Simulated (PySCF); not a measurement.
## Electronic structure of C2H9FN2Si (SMILES N[SiH](N)CCF) in real space

The calculation's input:

```
{"job": {"kind": "nmr", "xc": "PBE0", "basis": "pcSseg-1"}, "charge": 0, "multiplicity": 1}
N     -1.936438    -0.835096    -0.800547
Si    -0.818277    -0.262231     0.384785
N     -1.181574     1.416967     0.510831
C      0.904297    -0.717419    -0.322682
C      1.948326     0.320855     0.031152
F      2.002280     0.520825     1.395134
H     -2.906934    -0.614107    -0.647847
H     -1.854641    -1.792456    -1.101767
H     -0.925414    -0.774499     1.755003
H     -0.610894     1.972621     1.125931
H     -1.396866     1.933245    -0.326595
H      1.229522    -1.683222     0.063111
H      0.876960    -0.796662    -1.408470
H      2.959727     0.024965    -0.271863
H      1.705513     1.294206    -0.408089
```

Run with:

```sh
OMP_NUM_THREADS=1 python probes_run.py task.json out
```

Geometry: GFN2-xTB.

Method: PySCF, PBE0/pcSseg-1, SCF density, gas phase, non-relativistic.

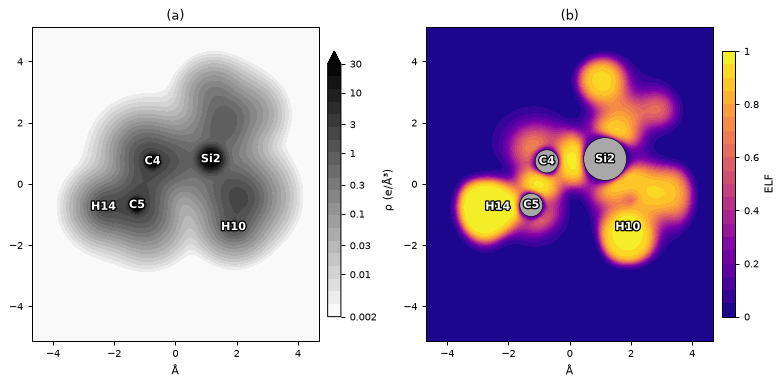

Figure 1. (a) electron density; (b) electron localisation function on the plane of atoms C4, C5 and H14. Grey discs cover the atomic cores in the ELF map.

### What do the fields say about this system?

- Atoms in the plane: Si, C and H.
- C–C (1.51 Å): the density is about 1.7 e/Å³ at the midpoint; the ELF peaks at about 0.95 between the atoms (localised, covalent bonding).
- C–Si (1.92 Å): ρ is about 0.92 e/Å³ halfway; the ELF peaks at about 0.95 between the atoms, as expected for a covalent bond.
- C–H (1.10 Å): the density is about 2 e/Å³ at the midpoint; the ELF climbs to about 1 towards the hydrogen, as it does in any bond to H (an ordinary covalent bond to hydrogen).
- The ELF also peaks beside N3, away from the bonds: lone-pair regions.

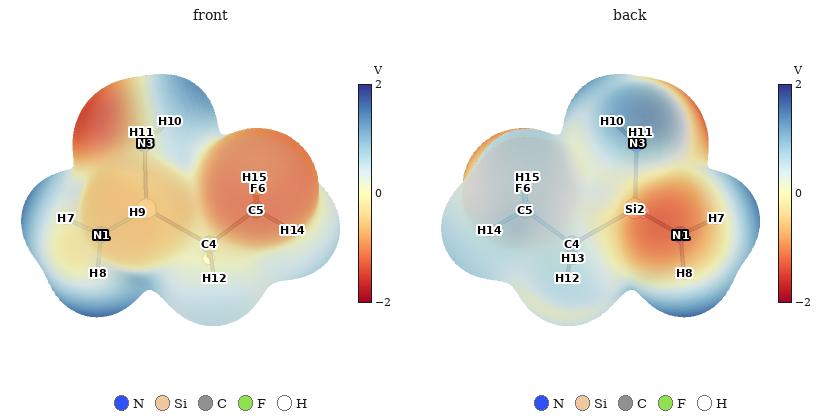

Figure 2. The molecular electrostatic potential painted on the density surface at 0.002 e/bohr³, seen from the front and from behind; the colour scale runs from red (negative) to blue (positive).

### Where is the surface potential most negative and most positive?

The most negative region (about −1.5 V) lies over N3, the most positive (about +1.6 V) over H8. N3 is a likely acceptor of a hydrogen bond.

Time and hardware: the PBE0/pcSseg-1 NMR shielding run behind this (15 atoms in its input) needed 40 s of wall time on one thread of Arm Neoverse N1, with a peak memory of 0.71 GiB. The host was shared, so the time is rough.
